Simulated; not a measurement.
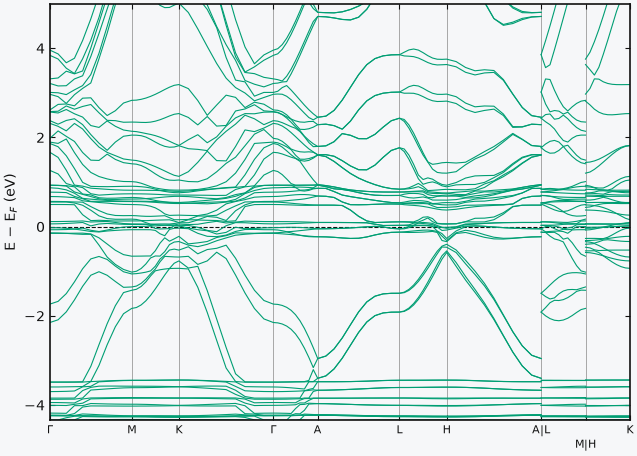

Band structure. Energies are counted from the Fermi level.

What lattice type does the k path imply?

A hexagonal (primitive) lattice: the path Γ–M–K–Γ–A–L–H–A|L–M|H–K runs through the special points of its Brillouin zone.

System: Tb, space group P6_3/mmc, 2 atoms in the cell, hcp type.

```cif
data_structure
_symmetry_space_group_name_H-M 'P6_3/mmc'
_symmetry_Int_Tables_number 194
_cell_length_a 3.5869
_cell_length_b 3.5869
_cell_length_c 5.7221
_cell_angle_alpha 90.000
_cell_angle_beta 90.000
_cell_angle_gamma 120.000
_cell_volume 63.76
loop_
_atom_site_label
_atom_site_type_symbol
_atom_site_symmetry_multiplicity
_atom_site_Wyckoff_symbol
_atom_site_fract_x
_atom_site_fract_y
_atom_site_fract_z
_atom_site_occupancy
Tb1 Tb 2 d 0.33333 0.66667 0.75000 1
```

Method: DFT PBE, spin-orbit coupling, plane waves, PAW, 14×14×8 k mesh, 600 eV cutoff.

Does this material conduct, going by its bands?

A metal: bands cross the Fermi level along this path.

The run is magnetic, with a net spin moment of 11.8 μB a cell, so time reversal doesn't pair the spinor levels. The run may have settled in a state above the lowest, so this need not be the ground state.

Timing: the run behind this (2 atoms in its input, 3 SCF iterations) needed 4.8 min on 8 threads (processor not recorded). The program was a development build.
